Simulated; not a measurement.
Run report: NaI (charge +1), geometry relaxation

NaI (Sodium Iodide), charge +1, multiplicity 2, computed with wB97M-V/def2-TZVPD, UKS, core potentials def2-TZVPD.

The geometry was optimised with wB97M-V/def2-TZVPD. Figures and captions count atoms from 1; the log counts them from 0 in places.

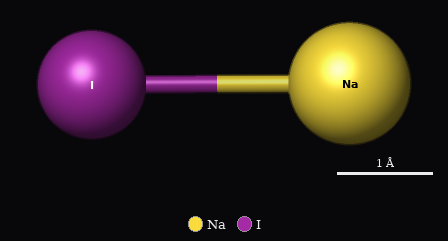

Fig. 1: The input geometry (ball-and-stick view, seen at a tilt). Sticks mark near contacts. Bond lengths as drawn: I–Na 2.71 Å.

### The input
```yaml
crystal:
  periodic: [false, false, false]
  atoms:
    - {symbol: Na, position_ang: [0.000000, 0.000000, 0.044310]}
    - {symbol: I, position_ang: [0.000000, 0.000000, 2.758810]}
basis:
  gaussian: {orbitals: def2-TZVPD}
total_charge: 1
magnetization: {spin_polarized: true, initial_magnetization: 1}
hamiltonian: {xc: {name: wB97M-V}}
relax: {}
```

Run as:
```bash
dft run molecule.yaml --threads 1 --pin off --max-ram 3480MiB --events-out events.jsonl --progress --plain --runs-dir runs
```

### Output
```
The last accepted step is kept in runs//last_step.txt (removed where the run ends without a failure and the disk answers)
Functional definition: wB97M-V
  name "wB97M-V"
  parameter omega = 0.3/bohr
  parameter cx = 0.15
  parameter cx01 = 1.007
  parameter cx10 = 0.259
  parameter css00 = 0.443
  parameter css04 = -1.437
  parameter css10 = -4.535
  parameter css20 = -3.390
  parameter css43 = 4.278
  parameter cos00 = 1.000
  parameter cos10 = 1.358
  parameter cos20 = 2.924
  parameter cos21 = -8.812
  parameter cos60 = -1.390
  parameter cos61 = 9.142
  parameter b = 6.0
  parameter c = 0.01
  gx(w, u) = 1 - cx + cx01*u + cx10*w
  gss(w, u) = css00 + css04*u^4 + css10*w + css20*w^2 + css43*w^4*u^3
  gos(w, u) = cos00 + cos10*w + (cos20 + cos21*u)*w^2 + (cos60 + cos61*u)*w^6
  exchange = spin_sum(e_x_unif_sr(omega)*gx(b97_w, b97_u_x)) + cx*exact_x_sr(omega) + exact_x_lr(omega)
  correlation = spin_sum(e_c_pw_mod_same_spin*gss(b97_w, b97_u_same))
      + integral(e_c_pw_mod_opposite_spin*gos(b97_w_opposite, b97_u_opposite)) + vv10(b, c)
761 factors; their error is unknown
269 factors; integrals over basis functions are off by at most 1.1e-5 eV
mean field evaluation 1: about -12509.3159 eV, gradient 1.4e1 eV
mean field evaluation 2: about -12509.9948 eV, gradient 8.6e0 eV
mean field evaluation 4: about -12510.1532 eV, gradient 1.4e-1 eV
mean field evaluation 8: about -12510.3038 eV, gradient 3.0e-2 eV
mean field evaluation 16: about -12510.3038 eV, gradient 2.6e-5 eV
mean field -12510.30379532 eV, -459.7451846894 hartree, gradient 1.2e-5 eV, S^2 0.752562; 1 other end points of the search recorded, 0 dependent functions left out
the calculation of the forces begins
reference -12510.30383810 eV, -459.7451862615 hartree; 18, 17 occupied and 76, 77 virtual orbitals, 761 factors
relax step   1: F+E_penalty+E_count = -12510.30379532 eV  Δ(F+E_penalty+E_count) = +0.000e0 eV  max|allowed force component| = 1.066e0 eV/Å  Δτ_max = 0.0000 Å  (50 SCF iters, accepted)
these checks for a lower state are left out or cut short: starts, cluster_reference, orbital_swaps, neighbouring_geometries, increment
761 factors; their error is unknown
269 factors; integrals over basis functions are off by at most 1.1e-5 eV
mean field evaluation 32: about -12510.4191 eV, gradient 2.0e-5 eV
mean field -12510.41905049 eV, -459.7494202387 hartree, gradient 8.2e-6 eV, S^2 0.752592; 0 other end points of the search recorded, 0 dependent functions left out
the calculation of the forces begins
reference -12510.41909443 eV, -459.7494218538 hartree; 18, 17 occupied and 76, 77 virtual orbitals, 761 factors
relax step   2: F+E_penalty+E_count = -12510.41905049 eV  Δ(F+E_penalty+E_count) = -1.153e-1 eV  max|allowed force component| = 4.637e-1 eV/Å  Δτ_max = 0.0779 Å  (44 SCF iters, accepted)
these checks for a lower state are left out or cut short: starts, cluster_reference, orbital_swaps, neighbouring_geometries, increment
761 factors; their error is unknown
269 factors; integrals over basis functions are off by at most 1.1e-5 eV
mean field -12510.45603958 eV, -459.7507795628 hartree, gradient 6.4e-6 eV, S^2 0.752614; 0 other end points of the search recorded, 0 dependent functions left out
the calculation of the forces begins
reference -12510.45608312 eV, -459.7507811628 hartree; 18, 17 occupied and 76, 77 virtual orbitals, 761 factors
relax step   3: F+E_penalty+E_count = -12510.45603958 eV  Δ(F+E_penalty+E_count) = -3.699e-2 eV  max|allowed force component| = 1.720e-1 eV/Å  Δτ_max = 0.0601 Å  (45 SCF iters, accepted)
these checks for a lower state are left out or cut short: starts, cluster_reference, orbital_swaps, neighbouring_geometries, increment
761 factors; their error is unknown
269 factors; integrals over basis functions are off by at most 1.1e-5 eV
mean field -12510.46322466 eV, -459.7510436098 hartree, gradient 6.4e-6 eV, S^2 0.752640; 0 other end points of the search recorded, 0 dependent functions left out
the calculation of the forces begins
reference -12510.46326751 eV, -459.7510451845 hartree; 18, 17 occupied and 76, 77 virtual orbitals, 761 factors
relax step   4: F+E_penalty+E_count = -12510.46322466 eV  Δ(F+E_penalty+E_count) = -7.185e-3 eV  max|allowed force component| = 5.602e-2 eV/Å  Δτ_max = 0.0755 Å  (46 SCF iters, accepted)
these checks for a lower state are left out or cut short: starts, cluster_reference, orbital_swaps, neighbouring_geometries, increment
761 factors; their error is unknown
269 factors; integrals over basis functions are off by at most 1.1e-5 eV
mean field evaluation 64: about -12510.4644 eV, gradient 3.0e-1 eV
mean field -12510.46453684 eV, -459.7510918315 hartree, gradient 4.7e-6 eV, S^2 0.752632; 0 other end points of the search recorded, 0 dependent functions left out
the calculation of the forces begins
reference -12510.46457988 eV, -459.7510934132 hartree; 18, 17 occupied and 76, 77 virtual orbitals, 761 factors
relax step   5: F+E_penalty+E_count = -12510.46453684 eV  Δ(F+E_penalty+E_count) = -1.312e-3 eV  max|allowed force component| = 2.749e-3 eV/Å  Δτ_max = 0.0238 Å  (45 SCF iters, accepted)
761 factors; their error is unknown
269 factors; integrals over basis functions are off by at most 1.1e-5 eV
mean field evaluation 96: about -12510.4645 eV, gradient 1.8e-3 eV
```

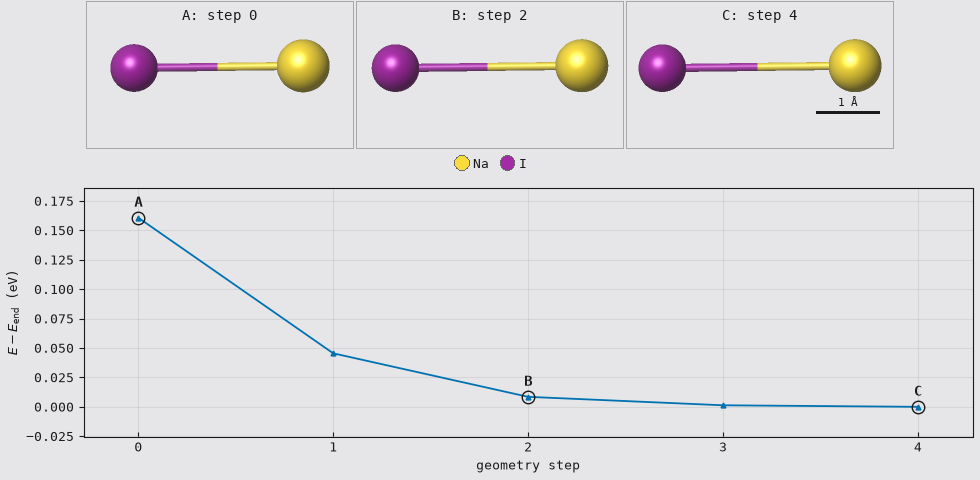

Fig. 2: Frames of the relaxation (ball-and-stick view, seen at a tilt) above the curves, on which the letters mark them (the first geometry is step 0 here and step 1 in the log).

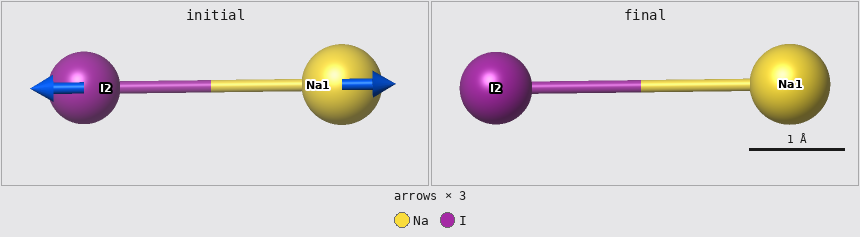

Fig. 3: Before (left) and after (right) the relaxation, at one scale (ball-and-stick view, seen at a tilt). The blue arrows give the displacements, magnified 3 times. The energy falls by 0.161 eV in 4 geometry steps. The largest force component goes from 1.1 to 0.0027 eV/Å. The largest moves after the best rigid fit, 0.19 Å, are those of Na1 and I2. Largest moves by element: I 0.19 Å, Na 0.19 Å. Among the contacts that change: Na1–I2 2.715 → 3.094 Å. (Atoms are counted from 1 in the order of the input.)

```
mean field -12510.46453684 eV, -459.7510918315 hartree, gradient 4.8e-6 eV, S^2 0.752632; 2 other end points of the search recorded, 0 dependent functions left out
the calculation of the forces begins
reference -12510.46457988 eV, -459.7510934132 hartree; 18, 17 occupied and 76, 77 virtual orbitals, 761 factors
Total energy: -12510.46457988 eV, -459.7510934132 hartree
Atom 0 at    -0.000000     0.000000    -0.145405 Å, force    -0.000000     0.000000    -0.002749 eV/Å
Atom 1 at     0.000000    -0.000000     2.948525 Å, force    -0.000000     0.000000     0.002749 eV/Å
Dipole moment:     0.000000    -0.000000    -2.053738 e Å
```

### Trajectory as extended XYZ (Å, eV, eV/Å), 5 frames, from step=1 to step=5
```
2
Properties=species:S:1:pos:R:3:forces:R:3 step=1 energy=-12510.30379
Na    0.0000    0.0000    0.0443    0.0000   0.0000  -1.0656
I     0.0000    0.0000    2.7588    0.0000   0.0000   1.0656
2
Properties=species:S:1:pos:R:3:forces:R:3 step=2 energy=-12510.41905
Na    0.0000    0.0000   -0.0336    0.0000   0.0000  -0.4637
I     0.0000    0.0000    2.8368    0.0000   0.0000   0.4637
2
Properties=species:S:1:pos:R:3:forces:R:3 step=3 energy=-12510.45604
Na    0.0000    0.0000   -0.0937    0.0000   0.0000  -0.1720
I     0.0000    0.0000    2.8968    0.0000   0.0000   0.1720
2
Properties=species:S:1:pos:R:3:forces:R:3 step=4 energy=-12510.46322
Na    0.0000    0.0000   -0.1692    0.0000   0.0000   0.0560
I     0.0000    0.0000    2.9723    0.0000   0.0000  -0.0560
2
Properties=species:S:1:pos:R:3:forces:R:3 step=5 energy=-12510.46454
Na    0.0000    0.0000   -0.1454    0.0000   0.0000  -0.0027
I     0.0000    0.0000    2.9485    0.0000   0.0000   0.0027
```

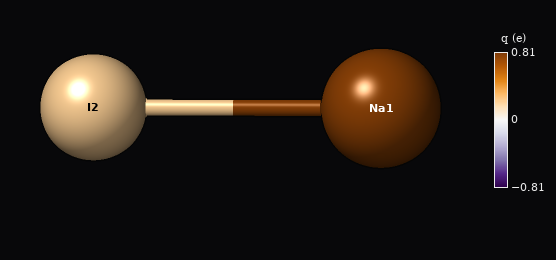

Fig. 4: Mulliken charges, as the colour of each atom (ball-and-stick view, seen on its broad side; atoms are numbered from 1 in the order of the input). By element: Na +0.78 and I +0.22 e.

### Summary

```json
{"quantity": "outcome", "value": "converged"}
{"quantity": "total energy", "value": "−459.751093 hartree"}
{"quantity": "basis functions", "value": "94"}
{"quantity": "largest force", "value": "0.003 eV/Å"}
{"quantity": "⟨S²⟩", "value": "0.753"}
{"quantity": "SCF solution under orbital rotations", "value": "stable"}
{"quantity": "hardware", "value": "1 thread of Arm Neoverse V1, 24 GiB of memory available, shared host"}
{"quantity": "wall time", "value": "4.2 min"}
{"quantity": "peak memory", "value": "0.47 GiB"}
```
